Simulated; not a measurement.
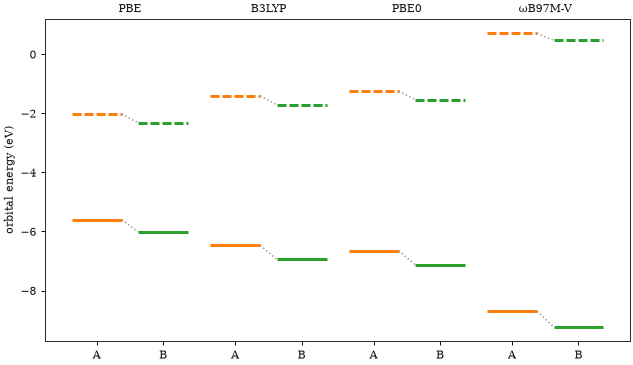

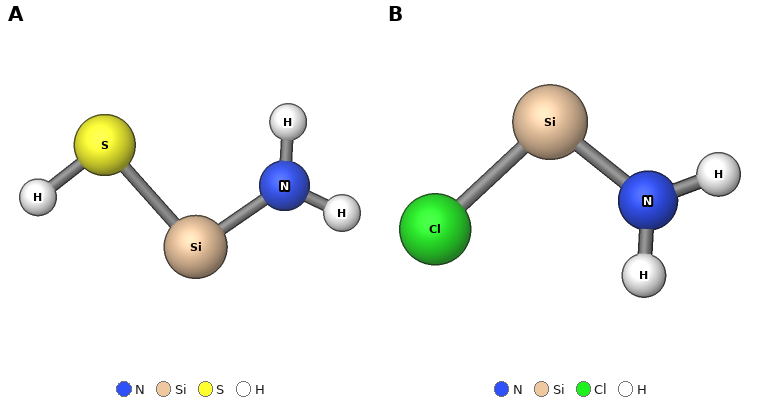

One change: A, SiNH₃S (SMILES N[Si]S), becomes B, SiNH₂Cl (SMILES N[Si]Cl). SH on Si is replaced by Cl. HOMO (solid) and LUMO (dashed) computed in def2-TZVPP at PBE0-D4/def2-TZVP geometries, both minima by their frequencies, gas phase. Empty levels above zero depend strongly on the basis.

Q: What does the change do to HOMO and LUMO?

A: PBE: the HOMO falls by 0.42 eV, the LUMO falls by 0.31 eV, and the separation goes from 3.58 to 3.69 eV. B3LYP: the HOMO falls by 0.47 eV, the LUMO falls by 0.29 eV, and the separation goes from 5.06 to 5.23 eV. PBE0: the HOMO falls by 0.47 eV, the LUMO falls by 0.29 eV, and the separation goes from 5.40 to 5.59 eV. ωB97M-V: the HOMO falls by 0.52 eV, the LUMO falls by 0.24 eV, and the separation goes from 9.41 to 9.69 eV.

Q: Do the functionals agree on the effect?

A: They agree on the direction for both levels; the HOMO shift lies between −0.52 and −0.42 eV and the LUMO shift between −0.31 and −0.24 eV, while the separations themselves differ by up to 6.0 eV between functionals.
